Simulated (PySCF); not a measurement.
Run report: C6H11F, NMR shielding calculation

System: C6H11F.
Method: GIAO PBE0/pcSseg-1 NMR shielding, non-relativistic, IEF-PCM dichloromethane (PySCF 2.14.0).

The geometry comes from this level: PBE0-D3(BJ)/def2-SVP. It belongs to a series of runs on one base structure; here: solvent dichloromethane. Figures and captions count atoms from 1; the log counts them from 0 in places.

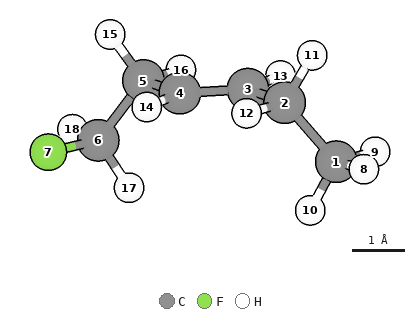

*The structure (ball-and-stick view, seen at a tilt; atoms are numbered from 1 in the order of the input).*

Bond lengths as drawn: C–C 1.34 to 1.53 Å, C–F 1.38 Å and C–H 1.10 to 1.11 Å.

**Input**
```
{"job": {"kind": "nmr", "xc": "PBE0", "basis": "pcSseg-1", "solvent": "dichloromethane", "pop": false}, "charge": 0, "multiplicity": 1}
C      2.649160    -1.097023    -1.003725
C      2.080844    -0.241459     0.124708
C      0.848360     0.506603    -0.274388
C     -0.352569     0.379287     0.296827
C     -1.585364     1.117406    -0.118105
C     -2.744811     0.196623    -0.440786
F     -3.075926    -0.550072     0.665885
H      3.573988    -1.606758    -0.693497
H      2.887231    -0.484531    -1.888247
H      1.926015    -1.865015    -1.318813
H      2.851883     0.481295     0.448771
H      1.858687    -0.870239     1.002551
H      0.959361     1.206094    -1.115839
H     -0.475466    -0.319799     1.133673
H     -1.910989     1.793934     0.692866
H     -1.379939     1.748821    -0.998440
H     -2.478720    -0.495890    -1.258355
H     -3.633512     0.775609    -0.746267
```

The first line tells a small driver script what to run in PySCF; the rest is the geometry in Å.

Run on 1 CPU thread, shared host.

Run as:
```bash
OMP_NUM_THREADS=1 python <driver script> task.json out
```

**The program's output**
```
coarse grid: 14424 points
cycle   1  E = -334.5558310095  dE =  5.467e-01  |g| = 5.261e-01  |ddm| = 3.526e+00
cycle   2  E = -334.5394205451  dE =  1.641e-02  |g| = 6.445e-01  |ddm| = 8.172e-01
cycle   3  E = -334.6124954479  dE = -7.307e-02  |g| = 6.293e-02  |ddm| = 4.443e-01
cycle   4  E = -334.6130931586  dE = -5.977e-04  |g| = 2.861e-02  |ddm| = 6.022e-02
cycle   5  E = -334.6132677810  dE = -1.746e-04  |g| = 6.492e-03  |ddm| = 2.386e-02
cycle   6  E = -334.6132751184  dE = -7.337e-06  |g| = 3.334e-03  |ddm| = 6.609e-03
cycle   7  E = -334.6132778058  dE = -2.687e-06  |g| = 3.095e-04  |ddm| = 2.526e-03
final grid: 137944 points
cycle   8  E = -334.6626659304  dE = -4.022e-05  |g| = 8.674e-03  |ddm| = 2.698e-02
cycle   9  E = -334.6626610106  dE =  4.920e-06  |g| = 1.030e-02  |ddm| = 1.417e-02
cycle  10  E = -334.6626843801  dE = -2.337e-05  |g| = 1.017e-03  |ddm| = 7.196e-03
cycle  11  E = -334.6626845466  dE = -1.665e-07  |g| = 1.751e-04  |ddm| = 7.807e-04
cycle  12  E = -334.6626845513  dE = -4.775e-09  |g| = 4.284e-05  |ddm| = 1.294e-04
cycle  13  E = -334.6626845517  dE = -3.505e-10  |g| = 1.799e-05  |ddm| = 4.149e-05
```

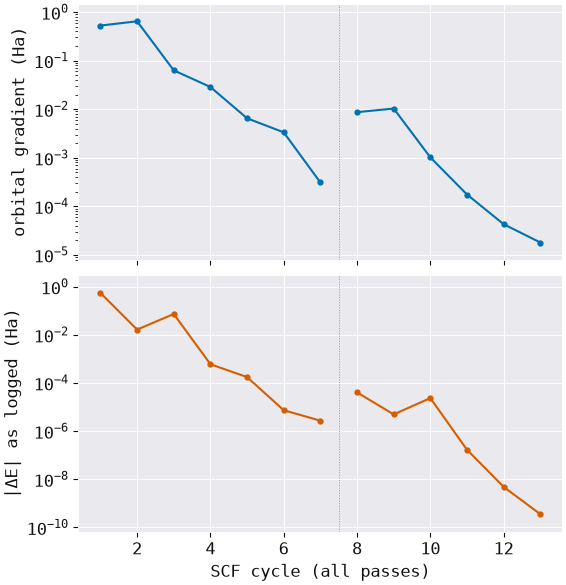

*Convergence of the self-consistent field: orbital gradient and size of the energy change against the SCF cycle. The dotted line marks the change from a coarse to the final integration grid.*

The first 7 cycles use a coarse grid, the final grid takes over at cycle 8, and the field converges after 13 cycles in all.

```
converged SCF energy = -334.6626845517

GIAO shielding tensors (ppm)
atom      isotropic    diamagn.    paramagn.     s11        s22        s33       span
  0 C      168.168     246.122     -77.954    157.099    162.692    184.713     27.614
  1 C      153.941     247.555     -93.613    143.366    148.628    169.831     26.465
  2 C       40.879     258.199    -217.319    -71.288     57.301    136.625    207.913
  3 C       49.778     258.257    -208.479    -65.503     65.375    149.462    214.964
  4 C      146.669     248.350    -101.681    133.687    148.167    158.152     24.464
  5 C       98.331     241.681    -143.350     63.335     80.911    150.745     87.410
  6 F      425.229     476.150     -50.921    383.427    429.832    462.429     79.002
  7 H       30.053      26.752       3.301     25.858     27.178     37.123     11.265
  8 H       30.177      28.567       1.610     26.414     28.320     35.796      9.382
  9 H       30.452      29.817       0.636     26.564     29.079     35.714      9.150
 10 H       29.099      29.575      -0.476     24.666     27.960     34.671     10.005
 11 H       29.298      31.759      -2.461     25.296     29.239     33.358      8.062
 12 H       25.449      34.129      -8.680     22.694     24.612     29.040      6.346
 13 H       25.233      34.329      -9.096     22.330     23.502     29.866      7.536
 14 H       28.568      29.198      -0.630     24.844     27.410     33.449      8.605
 15 H       29.346      30.981      -1.636     25.413     29.185     33.439      8.026
 16 H       26.897      28.762      -1.865     22.899     27.184     30.609      7.710
 17 H       26.491      26.207       0.284     22.087     26.734     30.653      8.566
```

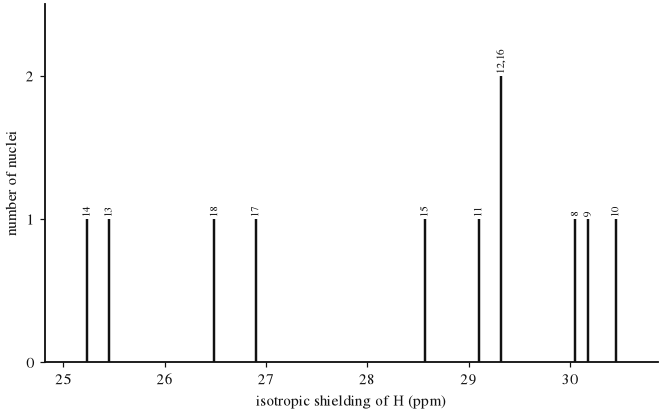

*Isotropic shieldings of the hydrogen nuclei in this fixed geometry, labelled by atom number; shielding grows to the right, so chemical shift grows to the left.*

The least shielded is H14 (25.2 ppm), the most shielded H10 (30.5 ppm).

**Summary**

```json
{"quantity": "outcome", "value": "converged"}
{"quantity": "total energy", "value": "−334.662685 hartree"}
{"quantity": "HOMO", "value": "−7.06 eV"}
{"quantity": "LUMO", "value": "0.45 eV"}
{"quantity": "dipole moment", "value": "2.17 D"}
{"quantity": "isotropic shielding, C", "value": "40.9 to 168.2 ppm"}
{"quantity": "isotropic shielding, F", "value": "425.2 ppm"}
{"quantity": "isotropic shielding, H", "value": "25.2 to 30.5 ppm"}
{"quantity": "wall time", "value": "59 s"}
{"quantity": "peak memory", "value": "0.94 GiB"}
```

Hardware used: one thread of Intel Xeon at 2.5 GHz. The machine was shared with other jobs.
